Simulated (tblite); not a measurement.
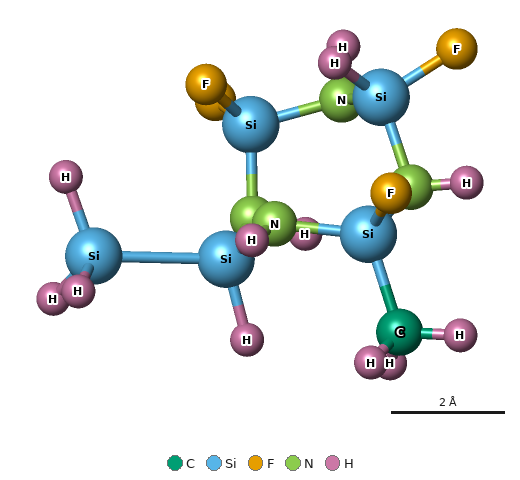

*The starting structure (ball-and-stick view, seen at a tilt).*

Bond lengths as drawn: C–H 1.09 to 1.10 Å, C–Si 1.83 Å, F–Si 1.58 to 1.60 Å, H–N 1.01 to 1.02 Å, H–Si 1.47 to 1.50 Å, N–Si 1.66 to 1.69 Å and Si–Si 2.38 Å.

# Geometry relaxation, with input and output: CH12F4N4Si5 (part 1 of 2)

CH12F4N4Si5, SMILES C[Si@@]1(F)N[Si@@H](F)N[Si](F)(F)N[Si@H]([SiH3])N1, computed with GFN2-xTB geometry optimisation, gas phase (tblite 0.8.0).

## Input
```
{"job": {"xc": "GFN2-xTB", "basis": "xTB", "kind": "relax"}, "charge": 0, "multiplicity": 1}
C     -2.127900     2.274700    -0.907700
Si    -1.639000     0.786700     0.031300
F     -2.521600     0.731200     1.366400
N     -1.945600    -0.621200    -0.808300
Si    -1.439600    -2.035700    -0.032400
F     -2.667900    -3.053100    -0.193800
N     -0.250600    -2.610800    -1.073300
Si     1.253800    -1.971000    -0.711700
F      1.559700    -1.938400     0.840900
F      2.312800    -2.911000    -1.438600
N      1.263500    -0.494600    -1.475800
Si     1.230600     0.871700    -0.510000
Si     3.292100     1.327500     0.587900
N     -0.046200     0.802700     0.561800
H     -1.627300     2.352500    -1.869800
H     -1.918100     3.195600    -0.338900
H     -3.211100     2.274600    -1.106900
H     -2.948600    -0.728500    -0.915800
H     -1.062300    -1.963900     1.389300
H     -0.182900    -3.611500    -0.924000
H      0.486300    -0.503200    -2.121200
H      0.970100     2.023300    -1.403500
H      3.693900     0.181600     1.446400
H      3.112500     2.523100     1.436100
H      4.365900     1.591700    -0.422300
H      0.026400     1.528500     1.276100
```

The first line tells a small driver script what to run in tblite; the rest is the geometry in Å.

Launch command:
```bash
OMP_NUM_THREADS=1 python <driver script> task.json out
```

## Output
```
step      E/eV     max force
  0   -1304.32949    4.028
  1   -1304.73696    1.452
  2   -1304.92198    0.940
  3   -1305.05414    0.890
  4   -1305.18279    1.086
  5   -1305.30076    0.815
  6   -1305.39713    0.727
  7   -1305.47427    0.452
  8   -1305.51632    0.399
  9   -1305.54383    0.300
 10   -1305.56873    0.305
 11   -1305.59550    0.421
 12   -1305.62345    0.417
 13   -1305.64480    0.324
 14   -1305.65962    0.245
 15   -1305.67306    0.225
 16   -1305.68875    0.291
 17   -1305.70656    0.301
 18   -1305.72147    0.262
 19   -1305.73021    0.487
 20   -1305.74042    0.229
 21   -1305.74914    0.215
 22   -1305.75910    0.247
 23   -1305.76715    0.234
 24   -1305.77518    0.187
 25   -1305.78140    0.153
 26   -1305.78737    0.188
 27   -1305.79372    0.243
 28   -1305.79889    0.279
 29   -1305.80318    0.175
 30   -1305.80587    0.099
 31   -1305.80957    0.146
 32   -1305.81356    0.202
 33   -1305.81853    0.204
 34   -1305.82157    0.107
 35   -1305.82340    0.086
 36   -1305.82498    0.099
 37   -1305.82739    0.139
 38   -1305.83017    0.139
 39   -1305.83245    0.076
 40   -1305.83383    0.074
 41   -1305.83487    0.078
 42   -1305.83594    0.090
 43   -1305.83708    0.078
 44   -1305.83787    0.049
 45   -1305.83841    0.059
 46   -1305.83891    0.071
 47   -1305.83950    0.062
 48   -1305.84010    0.063
 49   -1305.84055    0.046
 50   -1305.84080    0.028
 51   -1305.84080    0.028
 52   -1305.84088    0.022
 53   -1305.84112    0.028
 54   -1305.84120    0.030
 55   -1305.84138    0.022
 56   -1305.84147    0.023
 57   -1305.84158    0.021
 58   -1305.84170    0.023
 59   -1305.84184    0.024
 60   -1305.84197    0.020
 61   -1305.84209    0.018
 62   -1305.84220    0.019
 63   -1305.84230    0.019
 64   -1305.84240    0.022
 65   -1305.84252    0.023
 66   -1305.84262    0.023
 67   -1305.84272    0.024
 68   -1305.84282    0.021
 69   -1305.84293    0.025
 70   -1305.84305    0.027
 71   -1305.84314    0.018
 72   -1305.84320    0.015
 73   -1305.84326    0.016
 74   -1305.84333    0.019
 75   -1305.84343    0.027
 76   -1305.84353    0.025
 77   -1305.84363    0.025
 78   -1305.84371    0.027
 79   -1305.84380    0.027
 80   -1305.84390    0.030
 81   -1305.84400    0.024
 82   -1305.84409    0.023
 83   -1305.84417    0.025
 84   -1305.84425    0.028
 85   -1305.84434    0.026
 86   -1305.84442    0.015
 87   -1305.84448    0.013
 88   -1305.84453    0.015
 89   -1305.84459    0.020
 90   -1305.84468    0.023
 91   -1305.84479    0.025
 92   -1305.84489    0.022
 93   -1305.84497    0.021
 94   -1305.84504    0.021
 95   -1305.84513    0.027
 96   -1305.84524    0.032
 97   -1305.84533    0.024
 98   -1305.84538    0.011
 99   -1305.84541    0.013
100   -1305.84546    0.017
101   -1305.84551    0.021
102   -1305.84556    0.018
103   -1305.84559    0.012
104   -1305.84563    0.016
105   -1305.84569    0.019
106   -1305.84577    0.025
107   -1305.84585    0.022
108   -1305.84592    0.015
109   -1305.84597    0.016
110   -1305.84604    0.019
111   -1305.84612    0.024
112   -1305.84620    0.018
113   -1305.84627    0.015
114   -1305.84633    0.017
115   -1305.84639    0.019
116   -1305.84648    0.023
117   -1305.84659    0.027
118   -1305.84674    0.029
119   -1305.84691    0.033
120   -1305.84707    0.029
121   -1305.84720    0.026
122   -1305.84729    0.020
123   -1305.84739    0.026
124   -1305.84752    0.032
125   -1305.84766    0.027
126   -1305.84781    0.027
127   -1305.84793    0.028
128   -1305.84805    0.025
129   -1305.84817    0.032
130   -1305.84835    0.037
131   -1305.84859    0.042
132   -1305.84883    0.034
133   -1305.84902    0.038
134   -1305.84915    0.023
135   -1305.84925    0.033
136   -1305.84939    0.029
137   -1305.84959    0.039
138   -1305.84980    0.024
139   -1305.84990    0.020
140   -1305.84997    0.018
141   -1305.85005    0.020
142   -1305.85014    0.024
143   -1305.85027    0.026
144   -1305.85043    0.033
145   -1305.85060    0.029
146   -1305.85079    0.034
147   -1305.85102    0.036
148   -1305.85127    0.040
149   -1305.85153    0.033
150   -1305.85177    0.034
151   -1305.85196    0.033
152   -1305.85214    0.035
153   -1305.85235    0.031
154   -1305.85257    0.027
155   -1305.85274    0.027
156   -1305.85291    0.022
157   -1305.85304    0.028
158   -1305.85319    0.028
159   -1305.85335    0.045
160   -1305.85350    0.022
161   -1305.85362    0.022
162   -1305.85370    0.018
163   -1305.85377    0.027
164   -1305.85384    0.030
165   -1305.85398    0.024
166   -1305.85406    0.018
167   -1305.85412    0.018
168   -1305.85419    0.023
169   -1305.85428    0.025
170   -1305.85435    0.016
171   -1305.85439    0.013
172   -1305.85442    0.013
173   -1305.85447    0.020
174   -1305.85451    0.023
175   -1305.85456    0.017
176   -1305.85459    0.014
177   -1305.85462    0.012
178   -1305.85465    0.011
179   -1305.85470    0.017
180   -1305.85474    0.011
181   -1305.85478    0.016
182   -1305.85481    0.010
183   -1305.85484    0.012
184   -1305.85487    0.011
185   -1305.85490    0.013
186   -1305.85493    0.014
187   -1305.85496    0.016
188   -1305.85500    0.015
189   -1305.85502    0.009
190   -1305.85504    0.011
191   -1305.85507    0.015
192   -1305.85510    0.017
193   -1305.85513    0.017
194   -1305.85515    0.011
195   -1305.85517    0.010
196   -1305.85520    0.012
197   -1305.85523    0.015
198   -1305.85526    0.013
199   -1305.85529    0.009
200   -1305.85530    0.010
201   -1305.85532    0.009
202   -1305.85534    0.013
203   -1305.85536    0.011
204   -1305.85538    0.010
205   -1305.85540    0.010
206   -1305.85541    0.012
207   -1305.85543    0.013
208   -1305.85545    0.011
209   -1305.85547    0.007
210   -1305.85548    0.007
211   -1305.85549    0.008
212   -1305.85551    0.010
213   -1305.85552    0.009
214   -1305.85553    0.007
215   -1305.85554    0.007
216   -1305.85555    0.007
217   -1305.85556    0.009
218   -1305.85557    0.009
219   -1305.85559    0.009
220   -1305.85560    0.008
221   -1305.85561    0.008
222   -1305.85562    0.009
223   -1305.85563    0.010
224   -1305.85565    0.009
225   -1305.85566    0.009
226   -1305.85568    0.011
227   -1305.85570    0.014
228   -1305.85572    0.014
229   -1305.85575    0.012
230   -1305.85577    0.009
231   -1305.85578    0.007
232   -1305.85579    0.006
233   -1305.85580    0.010
234   -1305.85582    0.010
235   -1305.85583    0.007
236   -1305.85585    0.008
237   -1305.85586    0.007
238   -1305.85587    0.009
239   -1305.85588    0.007
240   -1305.85590    0.007
241   -1305.85591    0.007
242   -1305.85592    0.005
243   -1305.85592    0.006
244   -1305.85593    0.005
245   -1305.85594    0.005
246   -1305.85595    0.008
247   -1305.85596    0.011
248   -1305.85597    0.010
249   -1305.85599    0.007
250   -1305.85599    0.006
251   -1305.85600    0.009
252   -1305.85601    0.007
253   -1305.85601    0.005
254   -1305.85602    0.004
255   -1305.85602    0.005
256   -1305.85603    0.006
257   -1305.85603    0.006
258   -1305.85604    0.005
259   -1305.85604    0.004
```

## Trajectory as extended XYZ (Å, eV, eV/Å), 8 of the 12 frames kept, from step=0 to step=259
```
26
Properties=species:S:1:pos:R:3:forces:R:3 step=0 energy=-1304.32949
C    -2.1279    2.2747   -0.9077   -0.9700   1.5940  -0.7380
Si   -1.6390    0.7867    0.0313   -0.4340   0.8080   0.5760
F    -2.5216    0.7312    1.3664   -0.3990   0.0950   0.8060
N    -1.9456   -0.6212   -0.8083   -1.3600  -0.9410  -0.9020
Si   -1.4396   -2.0357   -0.0324   -0.4180  -0.2870   1.3290
F    -2.6679   -3.0531   -0.1938   -0.2570  -0.2810   0.0880
N    -0.2506   -2.6108   -1.0733    0.0130  -2.1680  -0.0490
Si    1.2538   -1.9710   -0.7117    1.0160  -0.6320  -0.1870
F     1.5597   -1.9384    0.8409    0.4750  -0.1150   0.3810
F     2.3128   -2.9110   -1.4386    0.4210  -0.2690   0.1950
N     1.2635   -0.4946   -1.4758   -0.1050   0.1120  -1.5610
Si    1.2306    0.8717   -0.5100    3.0610   2.6180  -0.0120
Si    3.2921    1.3275    0.5879   -0.6390  -0.6250  -0.5090
N    -0.0462    0.8027    0.5618   -0.4180   0.7210   2.4790
H    -1.6273    2.3525   -1.8698   -0.0230   0.0520   0.1100
H    -1.9181    3.1956   -0.3389   -0.0490  -0.4350  -0.2990
H    -3.2111    2.2746   -1.1069    0.4140   0.0770   0.0330
H    -2.9486   -0.7285   -0.9158    0.0580   0.1800  -0.4610
H    -1.0623   -1.9639    1.3893   -0.3460  -0.1450  -0.3340
H    -0.1829   -3.6115   -0.9240   -0.2500  -0.1420  -0.5230
H     0.4863   -0.5032   -2.1212    0.1440   0.1360  -0.3560
H     0.9701    2.0233   -1.4035   -0.0130  -0.1090  -0.3280
H     3.6939    0.1816    1.4464    0.0950   0.4090  -0.1480
H     3.1125    2.5231    1.4361    0.1830  -0.1050  -0.0590
H     4.3659    1.5917   -0.4223   -0.3400  -0.0500   0.4880
H     0.0264    1.5285    1.2761    0.1400  -0.4970  -0.0200
26
Properties=species:S:1:pos:R:3:forces:R:3 step=47 energy=-1305.83950
C    -2.3407    2.2763   -0.9767    0.0060   0.0070   0.0060
Si   -1.6723    0.9431    0.1797   -0.0100   0.0170  -0.0040
F    -2.3554    1.0636    1.6471   -0.0080  -0.0080   0.0060
N    -2.0937   -0.6093   -0.4440   -0.0250   0.0020   0.0010
Si   -1.6421   -2.1607    0.1349    0.0210  -0.0080  -0.0150
F    -2.7955   -3.1737   -0.3628   -0.0060  -0.0070  -0.0170
N    -0.2367   -2.7506   -0.6784    0.0180  -0.0110   0.0080
Si    1.2894   -1.9860   -0.7949   -0.0260  -0.0070  -0.0090
F     2.0005   -1.9032    0.6386   -0.0280  -0.0110  -0.0310
F     2.2348   -2.9809   -1.6235   -0.0120   0.0270   0.0110
N     1.3085   -0.4191   -1.4612    0.0130  -0.0280   0.0110
Si    1.3331    1.0926   -0.5698    0.0520  -0.0320   0.0080
Si    3.2948    1.3173    0.6105    0.0430   0.0170   0.0370
N    -0.0009    1.1410    0.5403    0.0060  -0.0010   0.0000
H    -1.8292    2.2643   -1.9333   -0.0170  -0.0160   0.0040
H    -2.1922    3.2596   -0.5434   -0.0260  -0.0020   0.0080
H    -3.4034    2.1490   -1.1596    0.0180   0.0220   0.0010
H    -2.6643   -0.6139   -1.2739    0.0010  -0.0040   0.0130
H    -1.5848   -2.2246    1.5791    0.0060   0.0060   0.0040
H    -0.2771   -3.7092   -0.9840    0.0020   0.0100   0.0210
H     1.0309   -0.3669   -2.4264    0.0150   0.0010   0.0020
H     0.9999    2.0518   -1.6365    0.0050   0.0240  -0.0430
H     3.6657    0.1841    1.4637   -0.0030   0.0160  -0.0060
H     3.2449    2.4866    1.5072   -0.0020  -0.0080  -0.0160
H     4.4448    1.5639   -0.2728   -0.0310  -0.0020   0.0020
H     0.2200    1.1274    1.5221   -0.0100  -0.0040  -0.0020
```

Run time: the GFN2-xTB geometry optimisation behind this (26 atoms in its input) took 5.2 s of wall time on one thread of Arm Neoverse V1. The host was shared with other jobs, which can slow a run.
